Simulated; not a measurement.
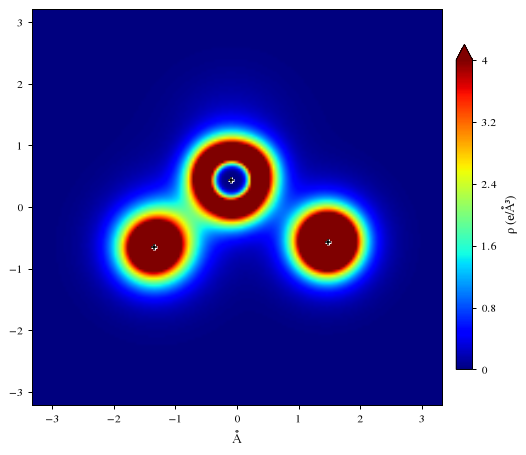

The electron density on a plane through atoms (crosses mark nuclei in the plane).

These are results of isolated molecule in a Gaussian basis; Hartree-Fock, not measurements.

Candidates:
A. FMoO₃ (SMILES [O]=[Mo-](=[O])(=[O])[F]) (charge −1)
B. C₂H₂S (SMILES C#CS)
C. C₂H₃CuOS (SMILES C[S][Cu]<-[C-]#[O+])

**Which system is this?**

Candidate A: FMoO₃ on the plane of atoms O4, Mo1 and F5, which holds Mo, O and F. Mo–O (1.66 Å): ρ is about 2 e/Å³ halfway. Mo–F (1.87 Å): ρ at the midpoint is about 0.99 e/Å³.

Timing: 3 timed runs behind this (inputs of 5 to 8 atoms) took 1.1 to 9 s of wall time each, on one thread of Arm Neoverse V1 or Intel Xeon at 2.7 GHz. The hosts were shared, so the times are rough. The program was a development build.
